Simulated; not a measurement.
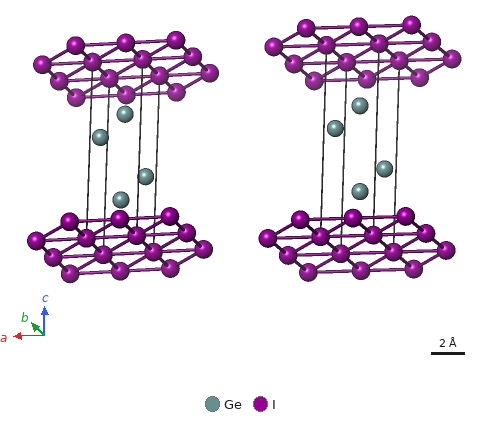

Two geometries of a crystal of Ge4I (a generated structure, set up in C2/m), drawn at one scale. One is the start of a relaxation, the other its converged end. The picture is a ball-and-stick view of the cell of the calculation, seen from a free direction.

Method: Kohn-Sham DFT of a periodic cell, LDA, built-in PAW. Settings: plane-wave cutoff 420 eV; k-point mesh 7 × 7 × 2; occupations fermi-dirac; smearing width 0.05 eV; no spin polarisation; target pressure 0 GPa; cell and atoms relaxed; force threshold 0.01 eV/Å; at most 40 steps.

Question: Which one is relaxed?

Answer: The left one is the relaxed one. The run lets cell and atoms move. Over 11 accepted moves (14 points after the start) the energy falls by 46.8 meV per atom. Largest force component: 0.27 eV/Å at the start, 0.004 eV/Å at the end. Pressure: −3.98 GPa at the start and 0.01 GPa at the end. The line search rejected the trial steps at points 5, 7 of the run, counted from 0. The SCF was repeated once at an unchanged geometry on a basis and grid sized afresh for the cell, which shifted the energy by 0.7 meV per atom at most. The largest moves relative to the cell, 0.30 Å, are those of Ge atoms. I stays in place. The volume changes by −13.2 %, with a = b 3.273 → 3.116 Å (−4.8 %), c 13.040 → 12.019 Å (−7.8 %), α 94.2° → 94.4°, β 94.2° → 94.4°, γ 65.9° → 71.8°. Some distances before and after: I–I 3.273 → 3.116 Å, I–I 3.563 → 3.654 Å. Bond angles that change, for instance: I–I–I 65.9° → 71.8°, I–I–I 114.1° → 108.2°. The space group stays C2/m (No. 12). The run took 75 s on 2 threads of Arm Neoverse V2 (shared host), peak memory 0.48 GiB.

Limits of the set-up: without a dispersion correction the spacing of layers or molecules that only dispersion holds together is unreliable.
